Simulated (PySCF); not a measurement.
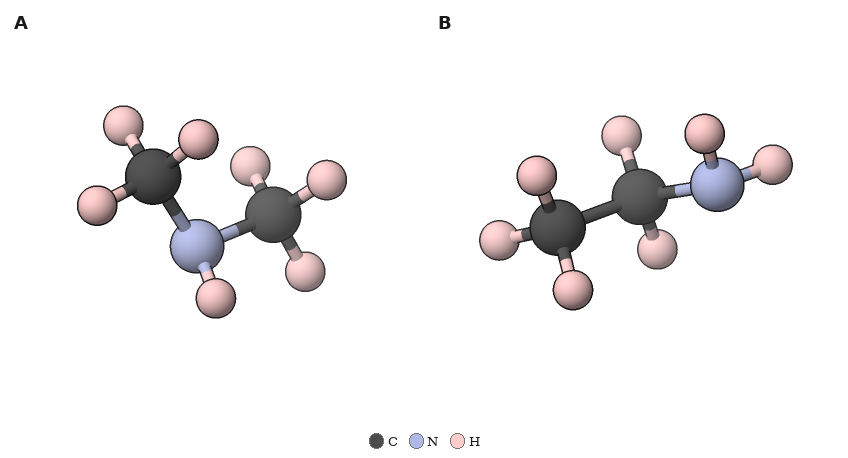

2 stationary structures of one formula. Geometries: PBE0-D3(BJ)/def2-SVP. Electronic energies: PBE0-D3(BJ)/def2-SVP (PySCF 2.14.0), without zero-point energy. No frequency run is at hand to confirm each as a minimum.

Are they conformers, stereoisomers or constitutional isomers?

Answer. They are constitutional isomers of C2H7N: A `CNC`, B `CCN`.

Which structure is the most stable?

Answer. B is lowest; A lies 26.7 kJ/mol above it.

Run times: of two timed runs behind this (PBE0-D3(BJ)/def2-SVP geometry optimisation; inputs of 10 atoms), the shorter took 6.1 s of wall time and the longer 17 s, on one thread (processor not recorded).
